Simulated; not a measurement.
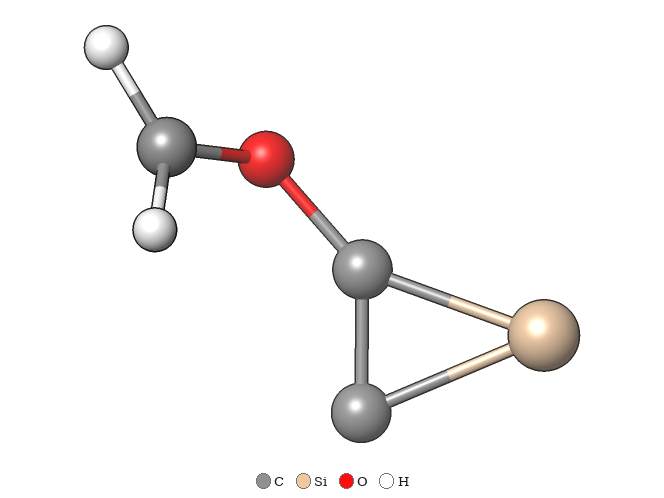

The picture shows a molecular structure as a ball-and-stick model. Every bond is drawn as one stick, whatever its order.

Computed geometry: PBE0-D4/def2-TZVP optimisation. No frequency run is at hand to confirm it as a minimum.

What does the picture show?

It has 7 atoms: 3 carbon, 2 hydrogen, 1 oxygen and 1 silicon (C₃H₂OSi). This geometry has C1 symmetry. Coordination, clear cases only: 1 C trigonal planar; 1 O bent.

The parts below concern this one geometry. Atoms keep their numbers from picture to picture.

**Electronic properties**

No frequency run is at hand to confirm it as a minimum. Method: RKS PBE0-D4/def2-TZVPP.

Question: Estimate the LUMO energy (Kohn–Sham orbital).

Answer: −3.26 eV.

Question: Give the HOMO energy (Kohn–Sham orbital) at this level.

Answer: −5.52 eV.

Question: What is the dispersion correction?

Answer: −13.7 kJ/mol.

**Dipole moment**

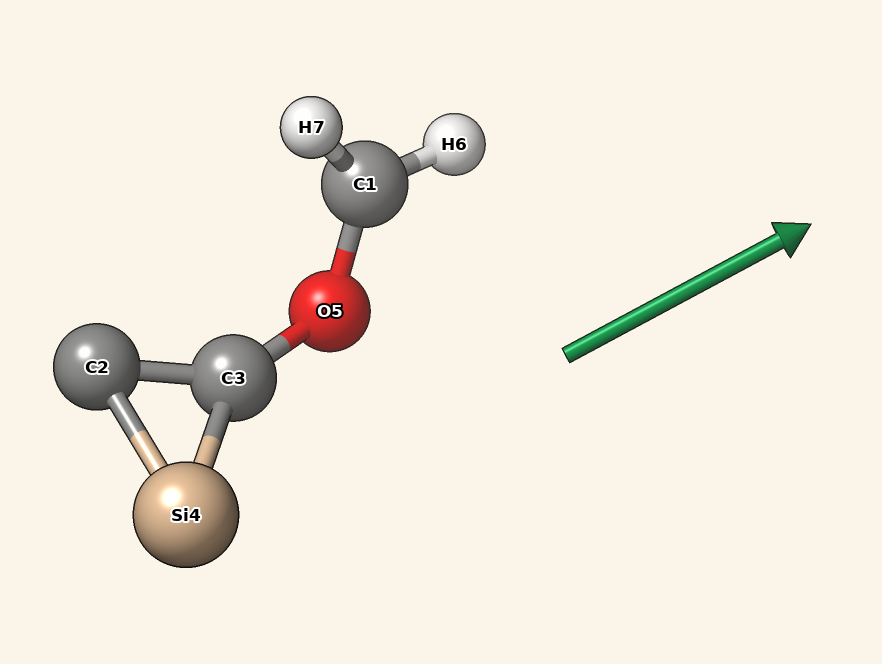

The arrow beside the molecule shows the direction of the dipole moment, from the negative to the positive end (its length means nothing). No frequency run is at hand to confirm it as a minimum. Level of theory: RKS PBE0-D4/def2-TZVP.

Question: Estimate the dipole moment.

Answer: 4.10 D; it points from the side of C2, Si4 to the side of H6 (the outermost atoms at the two ends).

**Charges**

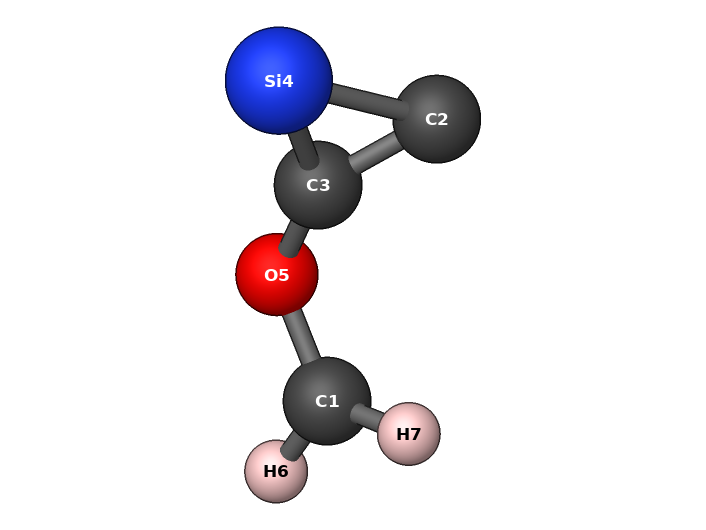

The questions are on Mulliken charges. No frequency run is at hand to confirm it as a minimum. Method: RKS PBE0-D4/def2-TZVP.

Question: Which atom carries the highest charge (most positive or least negative)?

Answer: H6 (0.17 e).

Question: And the lowest?

Answer: C2 (−0.35 e).

List the Mulliken charges.

```json
{"atom": "C1", "value (e)": "−0.08"}
{"atom": "C2", "value (e)": "−0.35"}
{"atom": "C3", "value (e)": "0.03"}
{"atom": "Si4", "value (e)": "0.11"}
{"atom": "O5", "value (e)": "−0.04"}
{"atom": "H6", "value (e)": "0.17"}
{"atom": "H7", "value (e)": "0.16"}
```

Mulliken values depend strongly on the basis set and can even reverse the polarity of a bond.

Wall-clock times with 7 atoms in the input: PBE0-D4/def2-TZVPP, 2.8 s; PBE0-D4/def2-TZVP, 39 s. They ran on 2 threads of Arm Neoverse V2. Launch command: `dft run in.yaml --threads 2 --pin off --events-out ev --progress --plain --max-ram 4352MiB`. The times give a sense of scale, and aren't a controlled comparison. The hosts were shared with other jobs. The program was a development build.
